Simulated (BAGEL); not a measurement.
# Al2H6 ((H2Al-mu-H)2) at B3LYP/6-31G(d) (density fitting with qzvpp-jkfit, spherical functions)

What is the energy change on altering one bond length of Al2H6 ((H2Al-mu-H)2) at B3LYP/6-31G* (density fitting with qzvpp-jkfit, spherical functions)? 

The results are computed with BAGEL 1.2.2.

6 further runs of the same task are left out: 6 set aside as unsound or not needed.

## (1) The system as given

The species is Al2H6 (8 atoms), meant as a singlet with charge 0. Geometry: a GFN2-xTB relaxation, a rough one for these elements and not checked as a minimum.

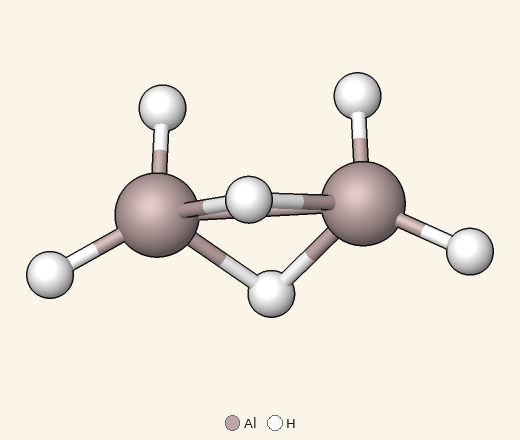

The structure, seen from a chosen angle (aluminium light grey, hydrogen white).

## (2) The energy at B3LYP/6-31G(d) (density fitting with qzvpp-jkfit, spherical functions)

The input, calc.json:

```json
{ "bagel" : [

{
  "title" : "molecule",
  "basis" : "6-31gs.json",
  "df_basis" : "qzvpp-jkfit",
  "angstrom" : "true",
  "geometry" : [
    { "atom" : "Al", "xyz" : [      -0.352220,       0.504670,      -1.140050 ] },
    { "atom" : "H", "xyz" : [      -0.405500,       1.657990,      -2.182450 ] },
    { "atom" : "H", "xyz" : [      -1.047740,      -0.865200,      -1.376770 ] },
    { "atom" : "H", "xyz" : [      -0.714070,       0.919060,       0.615110 ] },
    { "atom" : "Al", "xyz" : [       0.405410,      -0.405650,       1.163050 ] },
    { "atom" : "H", "xyz" : [       1.156470,      -0.196140,       2.508820 ] },
    { "atom" : "H", "xyz" : [      -0.298360,      -1.740920,       0.792220 ] },
    { "atom" : "H", "xyz" : [       1.256010,       0.126190,      -0.379940 ] }
  ]
},

{ "title" : "ks", "xc_func" : "b3lyp" },

{ "title" : "print", "file" : "orbitals.molden", "orbitals" : "true" }

]}
```

The basis set 6-31G* is read from a file made from the Basis Set Exchange's data (not shown).

Launch:

```bash
BAGEL_NUM_THREADS=1 BAGEL calc.json > calc.out
```

The program printed:

```text
* using 1 threads per process

  ===============================================================
  ===============================================================

  *** Geometry ***

  { "atom" : "Al", "xyz" : [     -0.665599,      0.953688,     -2.154382 ] },
  { "atom" : "H", "xyz" : [     -0.766284,      3.133147,     -4.124233 ] },
  { "atom" : "H", "xyz" : [     -1.979942,     -1.634991,     -2.601718 ] },
  { "atom" : "H", "xyz" : [     -1.349397,      1.736772,      1.162389 ] },
  { "atom" : "Al", "xyz" : [      0.766114,     -0.766567,      2.197846 ] },
  { "atom" : "H", "xyz" : [      2.185412,     -0.370651,      4.740983 ] },
  { "atom" : "H", "xyz" : [     -0.563819,     -3.289862,      1.497079 ] },
  { "atom" : "H", "xyz" : [      2.373515,      0.238465,     -0.717983 ] },

  Number of auxiliary basis functions:      364

  Since a DF basis is specified, we compute 2- and 3-index integrals:
    o Being stored without compression. Storage requirement is 0.007 GB

  Number of basis functions:       48
  Number of electrons      :       32

    * METHOD: MOLECULE                             0.15

  *** Kohn-Sham DFT ***

    * Removing 12130 points whose weight is below 1.00e-10
    * Grid points: 107118

  === Nuclear Repulsion ===
    78.0245750757

       - DIIS with orbital gradients will be used.

  === KS iteration (b3lyp / 6-31gs.json) ===
      0       -477.71298565          0.11834405           0.24
      1       -482.98237650          0.07079558           0.22
      2       -483.71241426          0.08725897           0.22
      3       -488.29320493          0.01811924           0.22
      4       -488.43183716          0.00499888           0.23
      5       -488.43789538          0.00205902           0.23
      6       -488.43871639          0.00075058           0.31
      7       -488.43887343          0.00010071           0.29
      8       -488.43887640          0.00001344           0.31
      9       -488.43887646          0.00000158           0.28
     10       -488.43887646          0.00000030           0.29
     11       -488.43887646          0.00000005           0.22
     12       -488.43887646          0.00000001           0.21
    * SCF iteration converged.

    * Permanent dipole moment:
           (   -0.162215,    -0.304571,    -0.071765) a.u.

    * METHOD: KS                                   3.70

    * METHOD: PRINT                                0.00

  ===============================================================
```

Run time: 4.2 s. Hardware: 1 thread of Intel Xeon Platinum 8375C at 2.90GHz (Ice Lake), shared host; peak memory 0.27 GiB.

## (3) The distorted shape, same level

The input, job.json:

```json
{ "bagel" : [

{
  "title" : "molecule",
  "basis" : "6-31gs.json",
  "df_basis" : "qzvpp-jkfit",
  "angstrom" : "true",
  "geometry" : [
    { "atom" : "Al", "xyz" : [    0.482404,    2.148514,   -0.855986 ] },
    { "atom" : "H", "xyz" : [    0.429124,    3.301834,   -1.898386 ] },
    { "atom" : "H", "xyz" : [   -1.047740,   -0.865200,   -1.376770 ] },
    { "atom" : "H", "xyz" : [    0.120554,    2.562904,    0.899174 ] },
    { "atom" : "Al", "xyz" : [    1.240034,    1.238194,    1.447114 ] },
    { "atom" : "H", "xyz" : [    1.991094,    1.447704,    2.792884 ] },
    { "atom" : "H", "xyz" : [    0.536264,   -0.097076,    1.076284 ] },
    { "atom" : "H", "xyz" : [    2.090634,    1.770034,   -0.095876 ] }
  ]
},
{ "title" : "ks", "xc_func" : "b3lyp" },
{ "title" : "print", "file" : "orbitals.molden", "orbitals" : "true" }

]}
```

The basis set 6-31G* is read from a file made from the Basis Set Exchange's data (not shown).

Launch:

```bash
BAGEL_NUM_THREADS=1 BAGEL job.json > job.out
```

The program printed:

```text
* using 1 threads per process

  ===============================================================
  ===============================================================

  *** Geometry ***

  { "atom" : "Al", "xyz" : [      0.911611,      4.060103,     -1.617579 ] },
  { "atom" : "H", "xyz" : [      0.810927,      6.239562,     -3.587430 ] },
  { "atom" : "H", "xyz" : [     -1.979942,     -1.634991,     -2.601718 ] },
  { "atom" : "H", "xyz" : [      0.227814,      4.843187,      1.699193 ] },
  { "atom" : "Al", "xyz" : [      2.343325,      2.339848,      2.734649 ] },
  { "atom" : "H", "xyz" : [      3.762622,      2.735764,      5.277786 ] },
  { "atom" : "H", "xyz" : [      1.013392,     -0.183447,      2.033882 ] },
  { "atom" : "H", "xyz" : [      3.950726,      3.344879,     -0.181179 ] },

  Number of auxiliary basis functions:      364

  Since a DF basis is specified, we compute 2- and 3-index integrals:
    o Being stored without compression. Storage requirement is 0.007 GB

  Number of basis functions:       48
  Number of electrons      :       32

    * METHOD: MOLECULE                             0.17

  *** Kohn-Sham DFT ***

    * Removing 11186 points whose weight is below 1.00e-10
    * Grid points: 108062

  === Nuclear Repulsion ===
    74.6419018729

       - DIIS with orbital gradients will be used.

  === KS iteration (b3lyp / 6-31gs.json) ===
      0       -477.37550014          0.11084111           0.32
      1       -482.73141673          0.06499881           0.32
      2       -482.77137604          0.08806422           0.29
      3       -487.71665344          0.02579800           0.30
      4       -488.11440596          0.01471711           0.23
      5       -488.00683596          0.01617469           0.22
      6       -488.28356208          0.00536382           0.23
      7       -488.23361354          0.01177635           0.23
      8       -488.26272597          0.00878790           0.22
      9       -488.29260290          0.00195870           0.22
     10       -488.29228430          0.00213075           0.22
     11       -488.29413826          0.00010976           0.32
     12       -488.29414221          0.00003860           0.31
     13       -488.29414274          0.00000796           0.28
     14       -488.29414277          0.00000134           0.31
     15       -488.29414277          0.00000021           0.29
     16       -488.29414277          0.00000002           0.28
     17       -488.29414277          0.00000000           0.30
    * SCF iteration converged.

    * Permanent dipole moment:
           (   -0.690159,    -1.151543,    -0.421723) a.u.

    * METHOD: KS                                   5.41

    * METHOD: PRINT                                0.01

  ===============================================================
```

It took 6 s on 1 thread of Intel Xeon Platinum 8375C at 2.90GHz (Ice Lake), shared host; peak memory 0.27 GiB.

## (4) Results

Level: B3LYP/6-31G* (density fitting with qzvpp-jkfit, spherical functions).

```
                                                          quantity          value
                                         first shape: total energy  -488.43888 Eh
                                        first shape: dipole moment         0.90 D
                                          first shape: HOMO energy       -7.90 eV
                                          first shape: LUMO energy       -1.16 eV
                                        first shape: HOMO–LUMO gap        6.73 eV
                                     distorted shape: total energy  -488.29414 Eh
                                    distorted shape: dipole moment         3.58 D
                                      distorted shape: HOMO energy       -5.52 eV
                                      distorted shape: LUMO energy       -3.23 eV
                                    distorted shape: HOMO–LUMO gap        2.29 eV
energy change with the Al1–H3 bond stretched from 1.554 to 3.420 Å       3.938 eV
```

**Reading.** One bond (distorted shape) is far stretched, which a spin-restricted single reference describes badly; a broken-symmetry solution may lie lower. With the Al1–H3 bond stretched from 1.554 to 3.420 Å the energy rises by 3.94 eV (91 kcal/mol). The first shape isn't relaxed at this level, so the change isn't measured from a minimum. A restricted reference can't describe the breaking bond well at this length.
